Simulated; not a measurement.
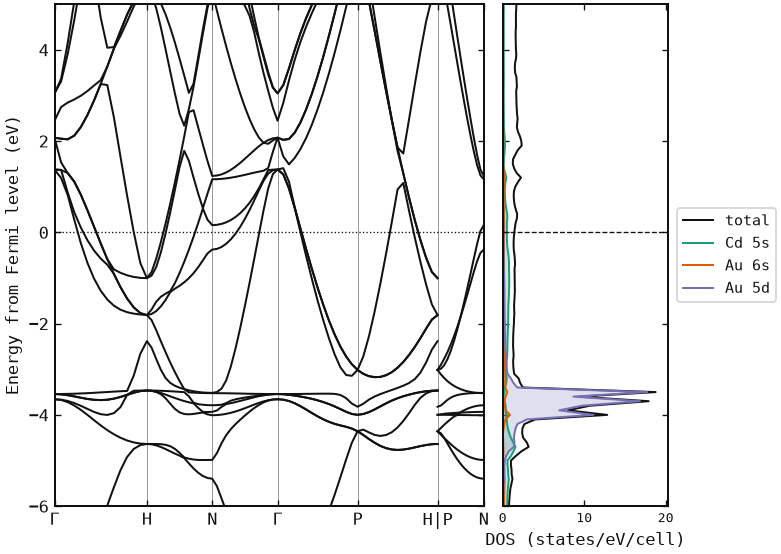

Band structure and density of states. Energies are counted from the Fermi level. The partial curves are projected on Löwdin-orthogonalised atomic shells; they sum to less than the total at higher energies, where shells without a projector contribute.

System: Cd3Au, space group Im-3m, 4 atoms in the cell.

Method: DFT PBE, scalar-relativistic, plane waves, PAW, no spin polarisation, 12×12×12 k mesh, 420 eV cutoff, Gaussian smearing of 0.1 eV.

### Metal, semiconductor or insulator?

A metal: 5 bands cross the Fermi level along this path.

### Where is the tallest peak in the window, and which states make it?

The tallest peak in the window is at −3.5 eV; by projected weight it is Au 5d almost alone.

The structure is an invented one, so it need not be a known or stable phase. Spin-orbit coupling is left out, which matters for Au.

Time and hardware: the PBE single point behind this (4 atoms in its input) took 68 s of wall time on one thread of Arm Neoverse V1, with a peak memory of 0.62 GiB. The host was shared, and the program was a development build.
